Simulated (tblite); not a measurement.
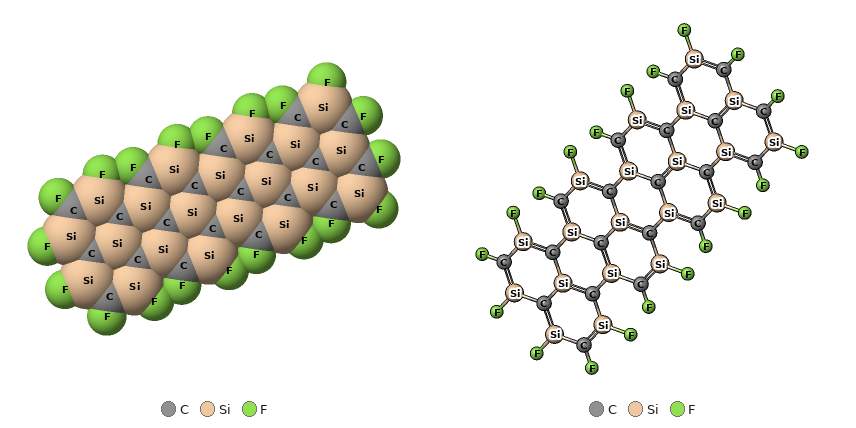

The same structure drawn twice, from different directions.

Geometry: a distorted geometry made from a computed force field structure, not a minimum.

Description:

It has 60 atoms: 20 carbon, 20 fluorine and 20 silicon (C20F20Si20). SMILES: `Fc1[si](F)c2[si](F)c(F)[si](F)c3[si]4c(F)[si](F)c5[si]6c(F)[si](F)c7[si]8c(F)[si](F)c(F)[si]9c(F)[si](F)c(F)[si](c98)c8[si](F)c(F)[si](c9[si](F)c(F)[si](c([si]1F)[si]23)c4[si]95)c6[si]87`. Independent rings (smallest set): 11 of 6 members, 11 of them aromatic. Among its groups: C–F bond. All atoms lie on one plane.

The GFN2-xTB geometry optimisation behind this (60 atoms in its input) needed 16 s of wall time on 8 threads of Arm Neoverse V1, with a peak memory of 0.17 GiB. The host was shared with other jobs, which can slow a run.
